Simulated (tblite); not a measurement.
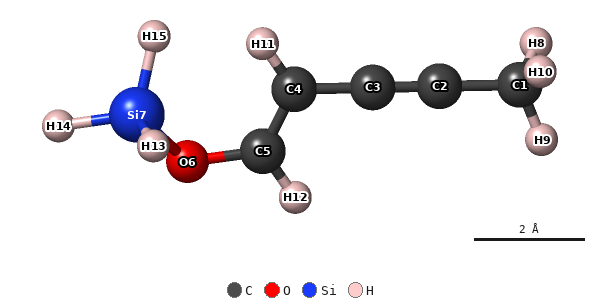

The input geometry (ball-and-stick view, seen at a tilt; atoms are numbered from 1 in the order of the input).

**Geometry relaxation, with input and output: C$_{5}$H$_{8}$OSi (part 1 of 4)**

- system: C$_{5}$H$_{8}$OSi
- method: GFN2-xTB geometry optimisation, gas phase (tblite 0.8.0)

It belongs to a series of runs on one base structure; here: constitutional isomer.

What the program printed
```
step      E/eV     max force
  0    -558.74163    1.868
  1    -558.86240    3.465
  2    -558.95450    2.161
  3    -559.03224    0.714
  4    -559.06241    0.445
  5    -559.08916    0.382
  6    -559.11010    0.407
  7    -559.13357    0.477
  8    -559.15656    0.437
  9    -559.16779    0.305
 10    -559.17578    0.210
 11    -559.18463    0.260
 12    -559.19576    0.321
 13    -559.20608    0.280
 14    -559.21282    0.167
 15    -559.21646    0.160
 16    -559.22023    0.166
 17    -559.22612    0.266
 18    -559.23269    0.267
 19    -559.23755    0.177
 20    -559.24036    0.102
 21    -559.24212    0.099
 22    -559.24353    0.102
 23    -559.24519    0.102
 24    -559.24680    0.099
 25    -559.24822    0.095
 26    -559.24946    0.094
 27    -559.25068    0.078
 28    -559.25196    0.088
 29    -559.25320    0.074
 30    -559.25414    0.082
 31    -559.25478    0.075
 32    -559.25531    0.061
 33    -559.25584    0.057
 34    -559.25641    0.062
 35    -559.25703    0.070
 36    -559.25767    0.079
 37    -559.25840    0.075
 38    -559.25933    0.080
 39    -559.26049    0.096
 40    -559.26175    0.091
 41    -559.26289    0.091
 42    -559.26397    0.097
 43    -559.26552    0.114
 44    -559.26832    0.144
 45    -559.27285    0.194
 46    -559.27745    0.206
 47    -559.28042    0.121
 48    -559.28214    0.095
 49    -559.28268    0.133
 50    -559.28398    0.092
 51    -559.28509    0.044
 52    -559.28601    0.059
 53    -559.28650    0.060
 54    -559.28703    0.057
 55    -559.28758    0.049
 56    -559.28809    0.046
 57    -559.28835    0.040
 58    -559.28855    0.037
 59    -559.28875    0.031
 60    -559.28895    0.038
 61    -559.28913    0.036
 62    -559.28926    0.027
 63    -559.28933    0.017
 64    -559.28939    0.017
 65    -559.28946    0.022
 66    -559.28954    0.021
 67    -559.28961    0.016
 68    -559.28966    0.020
 69    -559.28973    0.023
 70    -559.28984    0.024
 71    -559.28999    0.028
 72    -559.29016    0.027
 73    -559.29032    0.031
 74    -559.29046    0.032
 75    -559.29062    0.031
 76    -559.29083    0.033
 77    -559.29107    0.030
 78    -559.29126    0.026
 79    -559.29138    0.021
 80    -559.29145    0.018
 81    -559.29151    0.017
 82    -559.29157    0.020
 83    -559.29163    0.023
 84    -559.29169    0.018
 85    -559.29173    0.017
 86    -559.29176    0.016
 87    -559.29180    0.019
 88    -559.29184    0.019
 89    -559.29187    0.013
 90    -559.29190    0.011
 91    -559.29193    0.014
 92    -559.29198    0.016
 93    -559.29203    0.019
 94    -559.29207    0.015
 95    -559.29209    0.012
 96    -559.29210    0.012
 97    -559.29212    0.011
 98    -559.29214    0.010
```

Trajectory as extended XYZ (Å, eV, eV/Å), 53 of the 99 frames kept, from step=0 to step=98
```
15
Properties=species:S:1:pos:R:3:forces:R:3 step=0 energy=-558.74163
C    -3.6719   -0.3575    0.6994    0.2830   0.7730  -0.4770
C    -2.2604   -0.3429    0.2961    1.4400   0.1160  -0.3860
C    -1.0798   -0.3452   -0.0262   -1.4210  -0.2910   0.0730
C     0.2973   -0.3116   -0.4272   -1.5090  -0.0170   0.5990
C     0.9945    0.7390   -0.0332    1.4220   0.6870  -0.1990
O     2.3358    0.9152   -0.3367    0.0650  -1.8540   0.2220
Si    3.3172   -0.5077   -0.5072   -0.0580   1.2500   0.4950
H    -4.3069   -0.2867   -0.2294    0.5000  -0.2980   0.9920
H    -3.9110    0.5339    1.3409    0.2860  -0.8170  -0.5230
H    -3.8325   -1.2778    1.2658   -0.3190   0.1820  -0.2030
H     0.7536   -1.1114   -0.9854   -0.4670  -0.0450   0.0400
H     0.5272    1.5462    0.5378    0.4240  -0.1480  -0.2490
H     3.4846   -1.1487    0.8347   -0.2170   0.2900  -0.4820
H     4.6387   -0.0782   -1.0183   -0.6060   0.1460   0.1490
H     2.7092   -1.4643   -1.4330    0.1780   0.0250  -0.0540
15
Properties=species:S:1:pos:R:3:forces:R:3 step=2 energy=-558.95450
C    -3.6538   -0.3342    0.6827    0.2280  -0.8040   0.4150
C    -2.2589   -0.3376    0.2960    1.3550   0.1430  -0.4240
C    -1.0859   -0.3559   -0.0371   -2.1160  -0.0210   0.4360
C     0.2500   -0.3026   -0.4015    1.7620   0.5720  -0.1150
C     1.0330    0.7503   -0.0442   -1.4220  -1.0740  -0.1780
O     2.3424    0.8455   -0.3285    0.2860  -0.0760   0.0860
Si    3.3146   -0.4642   -0.4897    0.1770  -0.6980  -0.1470
H    -4.2885   -0.2980   -0.1935   -0.1280  -0.0970  -0.1680
H    -3.8995    0.5047    1.3218    0.1120   0.2150   0.1020
H    -3.8442   -1.2676    1.2556   -0.0910   0.4630  -0.3620
H     0.7320   -1.1108   -0.9814   -0.7650   0.4200   0.4460
H     0.5458    1.5421    0.5282    0.6150   0.1180  -0.1770
H     3.4759   -1.1370    0.8159   -0.1330   0.1700  -0.1780
H     4.6150   -0.0710   -1.0126   -0.2330   0.3600   0.0310
H     2.7177   -1.4614   -1.4335    0.3530   0.3090   0.2320
15
Properties=species:S:1:pos:R:3:forces:R:3 step=4 energy=-559.06241
C    -3.6452   -0.3484    0.6888   -0.0670   0.1250  -0.0580
C    -2.2553   -0.3328    0.2940   -0.1190   0.0540   0.0300
C    -1.1003   -0.3572   -0.0391    0.2920   0.0340  -0.1890
C     0.2652   -0.2999   -0.4016   -0.4080   0.0720   0.1620
C     1.0173    0.7380   -0.0463    0.1460  -0.1180  -0.0190
O     2.3454    0.8330   -0.3237   -0.0940  -0.1230   0.1200
Si    3.3188   -0.4772   -0.4915    0.0550  -0.2780  -0.0730
H    -4.2880   -0.3027   -0.1918    0.0290  -0.1030  -0.0020
H    -3.8936    0.5053    1.3211    0.1610   0.0190   0.0010
H    -3.8487   -1.2565    1.2459   -0.1160  -0.1690   0.0380
H     0.7082   -1.1006   -0.9694   -0.3030  -0.1540   0.0220
H     0.5663    1.5442    0.5211    0.3860   0.1860  -0.0750
H     3.4709   -1.1310    0.8091   -0.0760   0.0260   0.0250
H     4.6054   -0.0589   -1.0111   -0.0990   0.3590  -0.0110
H     2.7291   -1.4528   -1.4275    0.2130   0.0690   0.0290
15
Properties=species:S:1:pos:R:3:forces:R:3 step=6 energy=-559.11010
C    -3.6396   -0.3502    0.6882   -0.1890   0.0820  -0.0240
C    -2.2552   -0.3251    0.2930   -0.2320  -0.0440   0.0620
C    -1.1056   -0.3567   -0.0510   -0.0480   0.1350   0.0010
C     0.2481   -0.2970   -0.3917    0.0410   0.1520   0.0150
C     1.0217    0.7283   -0.0476    0.0600  -0.0730   0.0490
O     2.3438    0.8035   -0.3117    0.1400  -0.0620  -0.0300
Si    3.3261   -0.4957   -0.4939    0.0470   0.1570   0.0580
H    -4.2839   -0.3145   -0.1867   -0.0480  -0.0060  -0.1330
H    -3.8770    0.5038    1.3185    0.0620   0.0900   0.0580
H    -3.8611   -1.2567    1.2390   -0.0120  -0.2050   0.1170
H     0.6659   -1.1027   -0.9575   -0.0380  -0.3570  -0.1270
H     0.6110    1.5571    0.5087    0.1570   0.2290   0.0210
H     3.4611   -1.1242    0.8044    0.0150  -0.1550   0.2610
H     4.5882   -0.0237   -1.0100    0.0470   0.3450  -0.0390
H     2.7521   -1.4440   -1.4237   -0.0010  -0.2890  -0.2870
15
Properties=species:S:1:pos:R:3:forces:R:3 step=8 energy=-559.15656
C    -3.6505   -0.3517    0.6894   -0.1690  -0.1280   0.0820
C    -2.2681   -0.3202    0.2948    0.0170  -0.1360  -0.0360
C    -1.1207   -0.3427   -0.0621   -0.3190   0.2330   0.1860
C     0.2335   -0.2914   -0.3857    0.2460  -0.0010  -0.1340
C     1.0319    0.7174   -0.0415   -0.0210   0.0340   0.0300
O     2.3508    0.7702   -0.3006    0.1830  -0.0030  -0.1260
Si    3.3409   -0.5132   -0.4939    0.1110   0.1090   0.0840
H    -4.2853   -0.3275   -0.1942   -0.0950   0.0940  -0.0270
H    -3.8543    0.5116    1.3216   -0.1350  -0.0270  -0.0010
H    -3.8755   -1.2705    1.2392    0.0640   0.1180   0.0070
H     0.6120   -1.1294   -0.9503    0.0790  -0.0500   0.0340
H     0.6765    1.5890    0.4947   -0.0670  -0.0140  -0.0110
H     3.4515   -1.1291    0.8199    0.0840  -0.1580   0.1030
H     4.5724    0.0463   -1.0116   -0.0050   0.1940   0.0330
H     2.7804   -1.4562   -1.4415    0.0270  -0.2650  -0.2230
15
Properties=species:S:1:pos:R:3:forces:R:3 step=9 energy=-559.16779
C    -3.6582   -0.3536    0.6909   -0.0600  -0.0880   0.0340
C    -2.2741   -0.3222    0.2954    0.0270  -0.1350  -0.0440
C    -1.1266   -0.3335   -0.0618   -0.1480   0.2200   0.1500
C     0.2330   -0.2903   -0.3872    0.0920   0.0000  -0.0720
C     1.0350    0.7157   -0.0388    0.0250   0.0160  -0.0370
O     2.3556    0.7644   -0.3006    0.0920  -0.0090  -0.1080
Si    3.3470   -0.5166   -0.4928    0.0830  -0.0200   0.0280
H    -4.2882   -0.3285   -0.1979   -0.0940   0.0940   0.0500
H    -3.8516    0.5139    1.3230   -0.1810  -0.0820  -0.0280
H    -3.8775   -1.2737    1.2409    0.0320   0.1460  -0.0010
H     0.6015   -1.1391   -0.9490    0.0770   0.0710   0.0950
H     0.6911    1.5976    0.4915   -0.1020  -0.0960  -0.0320
H     3.4512   -1.1347    0.8275    0.0890  -0.1150  -0.0170
H     4.5695    0.0687   -1.0117   -0.0410   0.1320   0.0620
H     2.7879   -1.4657   -1.4513    0.1080  -0.1340  -0.0810
15
Properties=species:S:1:pos:R:3:forces:R:3 step=11 energy=-559.18463
C    -3.6700   -0.3573    0.6923    0.0890   0.0600  -0.0770
C    -2.2833   -0.3334    0.2946    0.0020  -0.0470  -0.0330
C    -1.1333   -0.3094   -0.0535    0.1910   0.1130   0.0170
C     0.2341   -0.2872   -0.3911   -0.1680   0.0590   0.0930
C     1.0419    0.7145   -0.0394    0.0720  -0.0110  -0.1130
O     2.3649    0.7599   -0.3079   -0.0710  -0.0560  -0.0390
Si    3.3572   -0.5222   -0.4910    0.0010  -0.1670  -0.0750
H    -4.2979   -0.3231   -0.1990   -0.0830   0.0330   0.1000
H    -3.8616    0.5115    1.3232   -0.1570  -0.0740  -0.0220
H    -3.8781   -1.2716    1.2452   -0.0710   0.0090   0.0390
H     0.5986   -1.1463   -0.9431    0.0160   0.1390   0.1180
H     0.6973    1.6003    0.4870   -0.0600  -0.1350  -0.0570
H     3.4577   -1.1488    0.8346    0.0790  -0.0430  -0.1610
H     4.5654    0.0996   -1.0078   -0.0570   0.0560   0.0840
H     2.8027   -1.4841   -1.4660    0.2170   0.0660   0.1280
15
Properties=species:S:1:pos:R:3:forces:R:3 step=13 energy=-559.20608
C    -3.6791   -0.3607    0.6897    0.0510   0.0910  -0.0530
C    -2.2927   -0.3512    0.2894    0.0240   0.1220  -0.0220
C    -1.1391   -0.2665   -0.0393    0.1790  -0.0530  -0.0450
C     0.2271   -0.2765   -0.3887   -0.1450   0.0460   0.1400
C     1.0553    0.7109   -0.0493    0.0060   0.0300  -0.0660
O     2.3758    0.7400   -0.3208   -0.1390  -0.0730   0.0020
Si    3.3739   -0.5394   -0.4926   -0.0100  -0.0590  -0.1200
H    -4.3178   -0.3147   -0.1913   -0.0610  -0.0550   0.0130
H    -3.8857    0.5017    1.3210   -0.0290   0.0430   0.0280
H    -3.8863   -1.2653    1.2517   -0.1170  -0.1390   0.0370
H     0.5884   -1.1457   -0.9231   -0.0400   0.0540   0.0490
H     0.7081    1.5954    0.4739    0.0090  -0.0180  -0.0330
H     3.4722   -1.1721    0.8309    0.0810  -0.0300  -0.1760
H     4.5515    0.1532   -0.9947   -0.0210  -0.0520   0.0870
H     2.8441   -1.5066   -1.4786    0.2110   0.0930   0.1580
15
Properties=species:S:1:pos:R:3:forces:R:3 step=15 energy=-559.21646
C    -3.6807   -0.3610    0.6878   -0.0800  -0.0060   0.0420
C    -2.2950   -0.3512    0.2854   -0.0820   0.1350   0.0250
C    -1.1406   -0.2493   -0.0349   -0.0320  -0.0670   0.0120
C     0.2189   -0.2695   -0.3805    0.0390  -0.0250   0.0230
C     1.0603    0.7096   -0.0569   -0.0650   0.0430   0.0210
O     2.3759    0.7200   -0.3256   -0.0340   0.0020  -0.0320
Si    3.3833   -0.5495   -0.4981    0.0150   0.1070  -0.0060
H    -4.3293   -0.3158   -0.1859   -0.0190  -0.0550  -0.0320
H    -3.8955    0.4987    1.3206    0.0250   0.0550   0.0250
H    -3.8976   -1.2664    1.2532   -0.0310  -0.0500  -0.0330
H     0.5737   -1.1424   -0.9085   -0.0030  -0.0430  -0.0060
H     0.7212    1.5950    0.4639   -0.0030   0.0970   0.0100
H     3.4822   -1.1840    0.8188    0.0980  -0.0690  -0.0850
H     4.5408    0.1812   -0.9833    0.0670  -0.0580   0.0540
H     2.8781   -1.5130   -1.4779    0.1080  -0.0650  -0.0200
15
Properties=species:S:1:pos:R:3:forces:R:3 step=17 energy=-559.22612
C    -3.6903   -0.3608    0.6895   -0.0870  -0.0470   0.0500
C    -2.3037   -0.3373    0.2839   -0.0460   0.0580   0.0340
C    -1.1459   -0.2405   -0.0299   -0.2450  -0.0620   0.0820
C     0.2125   -0.2659   -0.3701    0.0420  -0.0550  -0.0510
C     1.0593    0.7123   -0.0614   -0.0740  -0.0010   0.0590
O     2.3713    0.7029   -0.3324    0.0490   0.0960  -0.0410
Si    3.3933   -0.5507   -0.5046    0.0020   0.0910   0.0710
H    -4.3419   -0.3227   -0.1845    0.0170  -0.0100   0.0080
H    -3.9016    0.5019    1.3231   -0.0160  -0.0280  -0.0090
H    -3.9114   -1.2736    1.2518    0.0650   0.1060  -0.0830
H     0.5590   -1.1443   -0.8957    0.0350  -0.0340   0.0070
H     0.7344    1.6053    0.4554   -0.0250   0.0940   0.0030
H     3.5010   -1.2018    0.7996    0.0930  -0.0700   0.0020
H     4.5385    0.2025   -0.9678    0.1590  -0.0070   0.0040
H     2.9210   -1.5249   -1.4789    0.0320  -0.1300  -0.1370
15
Properties=species:S:1:pos:R:3:forces:R:3 step=19 energy=-559.23755
C    -3.7102   -0.3601    0.6931    0.0070   0.0170  -0.0220
C    -2.3223   -0.3163    0.2848   -0.0200  -0.0410   0.0470
C    -1.1596   -0.2303   -0.0158   -0.1310  -0.0830   0.0340
C     0.2031   -0.2632   -0.3581   -0.0810  -0.0070  -0.0240
C     1.0541    0.7177   -0.0654   -0.0270  -0.0610   0.0470
O     2.3657    0.6918   -0.3482    0.0240   0.0680   0.0070
Si    3.4064   -0.5469   -0.5117   -0.0020  -0.0280   0.0120
H    -4.3617   -0.3299   -0.1821    0.0250   0.0340   0.0290
H    -3.9185    0.5040    1.3269   -0.0830  -0.0810  -0.0140
H    -3.9253   -1.2789    1.2478    0.1030   0.1360  -0.0480
H     0.5502   -1.1478   -0.8777   -0.0040   0.0220   0.0520
H     0.7410    1.6216    0.4449   -0.0010   0.0090  -0.0470
H     3.5385   -1.2350    0.7714    0.0400   0.0010   0.0480
H     4.5496    0.2265   -0.9440    0.1460   0.0130  -0.0190
H     2.9846   -1.5509   -1.4880    0.0050   0.0010  -0.1020
15
Properties=species:S:1:pos:R:3:forces:R:3 step=21 energy=-559.24212
C    -3.7157   -0.3577    0.6928    0.0050   0.0500  -0.0300
C    -2.3296   -0.3118    0.2884   -0.0140  -0.0300   0.0280
C    -1.1666   -0.2349   -0.0098    0.0650  -0.0570  -0.0310
C     0.1973   -0.2633   -0.3560   -0.0490   0.0140   0.0240
C     1.0499    0.7175   -0.0639    0.0120  -0.0290   0.0100
O     2.3638    0.6960   -0.3532   -0.0260  -0.0590   0.0340
Si    3.4086   -0.5442   -0.5136    0.0360  -0.0190  -0.0370
H    -4.3660   -0.3292   -0.1807   -0.0120   0.0330  -0.0280
H    -3.9297    0.5009    1.3279   -0.0850  -0.0030   0.0240
H    -3.9222   -1.2741    1.2449    0.0410  -0.0030   0.0270
H     0.5532   -1.1468   -0.8715   -0.0410   0.0030   0.0430
H     0.7362    1.6251    0.4412    0.0150  -0.0190  -0.0500
H     3.5529   -1.2440    0.7649    0.0030   0.0470   0.0170
H     4.5636    0.2257   -0.9380    0.0400  -0.0190   0.0060
H     2.9999   -1.5570   -1.4951    0.0090   0.0920  -0.0360
15
Properties=species:S:1:pos:R:3:forces:R:3 step=23 energy=-559.24519
C    -3.7185   -0.3536    0.6910   -0.0400   0.0010   0.0200
C    -2.3332   -0.3113    0.2925    0.0140   0.0230  -0.0050
C    -1.1710   -0.2426   -0.0088    0.0400   0.0140  -0.0110
C     0.1909   -0.2629   -0.3535    0.0580  -0.0230   0.0240
C     1.0481    0.7138   -0.0615    0.0140   0.0100  -0.0170
O     2.3621    0.6915   -0.3521   -0.0090  -0.0990   0.0230
Si    3.4135   -0.5442   -0.5164    0.0550   0.0200  -0.0170
H    -4.3682   -0.3267   -0.1819   -0.0220   0.0230  -0.0510
H    -3.9414    0.4984    1.3299   -0.0560   0.0520   0.0260
H    -3.9168   -1.2697    1.2438   -0.0180  -0.0640   0.0400
H     0.5482   -1.1468   -0.8639   -0.0110  -0.0530   0.0080
H     0.7385    1.6271    0.4340   -0.0030  -0.0060  -0.0190
H     3.5599   -1.2441    0.7637   -0.0040   0.0520  -0.0140
H     4.5743    0.2265   -0.9349   -0.0260  -0.0410   0.0220
H     3.0091   -1.5530   -1.5038    0.0070   0.0910  -0.0270
15
Properties=species:S:1:pos:R:3:forces:R:3 step=24 energy=-559.24680
C    -3.7224   -0.3514    0.6905   -0.0470  -0.0270   0.0410
C    -2.3363   -0.3095    0.2947    0.0140   0.0480  -0.0130
C    -1.1741   -0.2449   -0.0078   -0.0100   0.0520   0.0140
C     0.1871   -0.2625   -0.3501    0.0840  -0.0510   0.0140
C     1.0478    0.7117   -0.0610    0.0090   0.0130  -0.0260
O     2.3610    0.6833   -0.3515    0.0170  -0.0700   0.0110
Si    3.4195   -0.5449   -0.5191    0.0430   0.0220   0.0080
H    -4.3716   -0.3254   -0.1835   -0.0090   0.0150  -0.0320
H    -3.9506    0.4981    1.3318   -0.0340   0.0470   0.0060
H    -3.9157   -1.2689    1.2439   -0.0400  -0.0540   0.0220
H     0.5419   -1.1486   -0.8569    0.0180  -0.0780  -0.0080
H     0.7429    1.6297    0.4276   -0.0160   0.0000  -0.0020
H     3.5660   -1.2452    0.7609   -0.0010   0.0450  -0.0190
H     4.5794    0.2310   -0.9307   -0.0290  -0.0370   0.0190
H     3.0208   -1.5501   -1.5107    0.0010   0.0740  -0.0370
15
Properties=species:S:1:pos:R:3:forces:R:3 step=26 energy=-559.24946
C    -3.7328   -0.3489    0.6917   -0.0060  -0.0280   0.0280
C    -2.3435   -0.3025    0.2978   -0.0090   0.0620   0.0000
C    -1.1802   -0.2426   -0.0038   -0.0450   0.0740   0.0360
C     0.1827   -0.2643   -0.3425    0.0210  -0.0680   0.0030
C     1.0482    0.7083   -0.0626   -0.0010  -0.0250  -0.0280
O     2.3600    0.6651   -0.3515    0.0370   0.0350   0.0030
Si    3.4330   -0.5464   -0.5239   -0.0080  -0.0050   0.0290
H    -4.3797   -0.3228   -0.1865    0.0270  -0.0060   0.0340
H    -3.9699    0.4993    1.3351    0.0020  -0.0070  -0.0350
H    -3.9181   -1.2706    1.2450   -0.0570   0.0070  -0.0230
H     0.5311   -1.1567   -0.8433    0.0430  -0.0720   0.0020
H     0.7509    1.6349    0.4153   -0.0190  -0.0190  -0.0010
H     3.5797   -1.2481    0.7532    0.0080   0.0130   0.0070
H     4.5868    0.2414   -0.9205    0.0130  -0.0040  -0.0010
H     3.0474   -1.5438   -1.5254   -0.0070   0.0420  -0.0540
15
Properties=species:S:1:pos:R:3:forces:R:3 step=28 energy=-559.25196
C    -3.7415   -0.3478    0.6946    0.0500   0.0220  -0.0200
C    -2.3499   -0.2925    0.3010   -0.0100   0.0360   0.0240
C    -1.1851   -0.2363    0.0019    0.0220   0.0240   0.0100
C     0.1815   -0.2717   -0.3361   -0.0570  -0.0190   0.0070
C     1.0485    0.7037   -0.0662   -0.0040  -0.0560  -0.0120
O     2.3614    0.6548   -0.3508    0.0040   0.0880   0.0060
Si    3.4431   -0.5470   -0.5262   -0.0440  -0.0080   0.0010
H    -4.3842   -0.3198   -0.1874    0.0270  -0.0320   0.0480
H    -3.9877    0.5004    1.3355    0.0250  -0.0330  -0.0280
H    -3.9233   -1.2723    1.2453   -0.0490   0.0360  -0.0400
H     0.5290   -1.1691   -0.8326    0.0010  -0.0220   0.0470
H     0.7519    1.6354    0.4055   -0.0040  -0.0590  -0.0250
H     3.5912   -1.2477    0.7484    0.0070  -0.0270   0.0350
H     4.5956    0.2445   -0.9128    0.0410   0.0270  -0.0120
H     3.0650   -1.5321   -1.5420   -0.0080   0.0220  -0.0410
15
Properties=species:S:1:pos:R:3:forces:R:3 step=30 energy=-559.25414
C    -3.7436   -0.3456    0.6960    0.0330   0.0370  -0.0300
C    -2.3521   -0.2824    0.3055    0.0230  -0.0050   0.0260
C    -1.1869   -0.2335    0.0061    0.0580  -0.0250  -0.0090
C     0.1806   -0.2812   -0.3323   -0.0200   0.0220   0.0020
C     1.0478    0.6964   -0.0691    0.0090  -0.0200   0.0080
O     2.3629    0.6555   -0.3479   -0.0210   0.0350  -0.0040
Si    3.4462   -0.5457   -0.5267   -0.0150   0.0230  -0.0190
H    -4.3829   -0.3185   -0.1863   -0.0040  -0.0320  -0.0130
H    -3.9989    0.5001    1.3341    0.0290   0.0060   0.0170
H    -3.9285   -1.2709    1.2429   -0.0190   0.0170  -0.0210
H     0.5311   -1.1813   -0.8239   -0.0480  -0.0050   0.0660
H     0.7481    1.6294    0.3981   -0.0150  -0.0520  -0.0240
H     3.5971   -1.2440    0.7496   -0.0060  -0.0390   0.0060
H     4.6063    0.2400   -0.9102    0.0030   0.0250   0.0020
H     3.0684   -1.5160   -1.5577   -0.0070   0.0120  -0.0060
```

The GFN2-xTB geometry optimisation behind this (15 atoms in its input) took 1.7 s of wall time on one thread of Intel Xeon at 2.5 GHz, with a peak memory of 0.18 GiB. The host was shared with other jobs.
